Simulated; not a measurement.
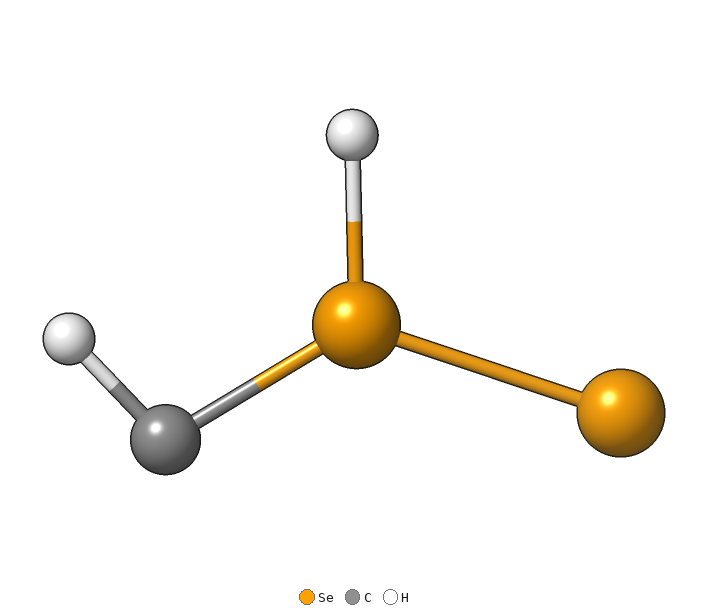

Rendered structure (ball-and-stick style).

The computed structure is the end point of a PBE0-D4/def2-TZVP optimisation. No frequency run is at hand to confirm it as a minimum.

Description:

It has 5 atoms: 1 carbon, 2 hydrogen and 2 selenium (CH₂Se₂). This geometry has Cs symmetry. All atoms lie on one plane. Coordination: 1 C bent; 1 Se trigonal planar.

The parts below concern this one geometry. Atoms keep their numbers from picture to picture.

## Geometry

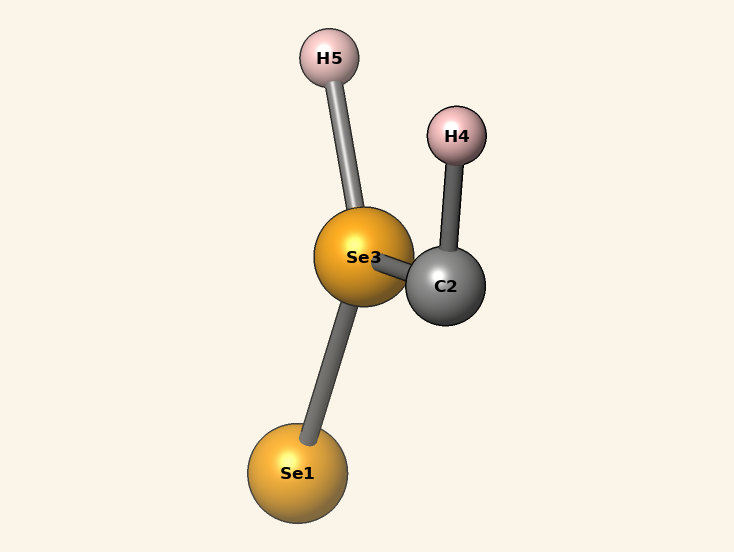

Se3 lies behind C2. The molecule seen a little off the C2–Se3 bond, C2 in front. Depth is shown by fading: the farther an atom, the more it takes the colour of the background. No frequency run is at hand to confirm it as a minimum.

Question: What is the torsion angle H4–C2–Se3–Se1? The sign is positive where the front bond must turn clockwise to cover the back bond.

Answer: 180°, antiperiplanar (anti).

## Electronic properties

No frequency run is at hand to confirm it as a minimum. Properties computed with RKS PBE0-D4/def2-TZVPP.

Question: Estimate the HOMO energy (Kohn–Sham orbital).

Answer: −6.77 eV.

Question: Estimate the LUMO energy (Kohn–Sham orbital).

Answer: −2.99 eV.

## Dipole moment

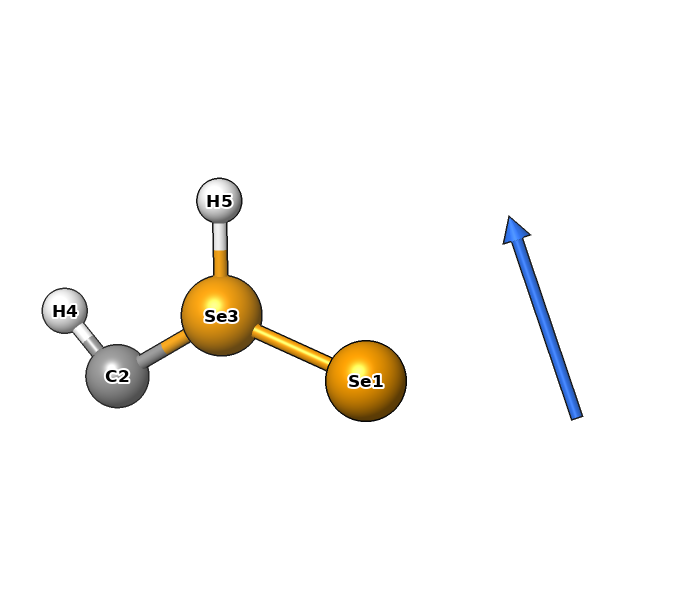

The arrow beside the molecule shows the direction of the dipole moment, from the negative to the positive end (its length means nothing). No frequency run is at hand to confirm it as a minimum. Level of theory: RKS PBE0-D4/def2-TZVP.

Question: How large is the dipole moment?

Answer: 3.44 D; it points from the side of Se1 to the side of H5 (the outermost atoms at the two ends).

## Charges

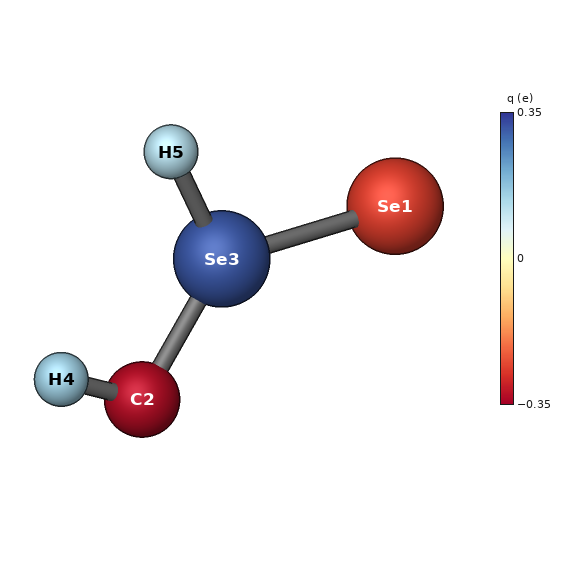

Atoms are coloured by their Mulliken charges. No frequency run is at hand to confirm it as a minimum. Method: RKS PBE0-D4/def2-TZVP.

List the Mulliken charges.

```json
{"atom": "Se1", "value (e)": "−0.26"}
{"atom": "C2", "value (e)": "−0.33"}
{"atom": "Se3", "value (e)": "0.31"}
{"atom": "H4", "value (e)": "0.15"}
{"atom": "H5", "value (e)": "0.12"}
```

Mulliken values depend strongly on the basis set and can even reverse the polarity of a bond.

Wall-clock times with 5 atoms in the input: PBE0-D4/def2-TZVPP, 3.3 s; PBE0-D4/def2-TZVP, 26 s. They ran on 2 threads of Arm Neoverse V1. Launch command: `dft run in.yaml --threads 2 --pin off --events-out ev --progress --plain --max-ram 4352MiB`. The times give a sense of scale, and aren't a controlled comparison. The hosts were shared, so the times are rough. The program was a development build.
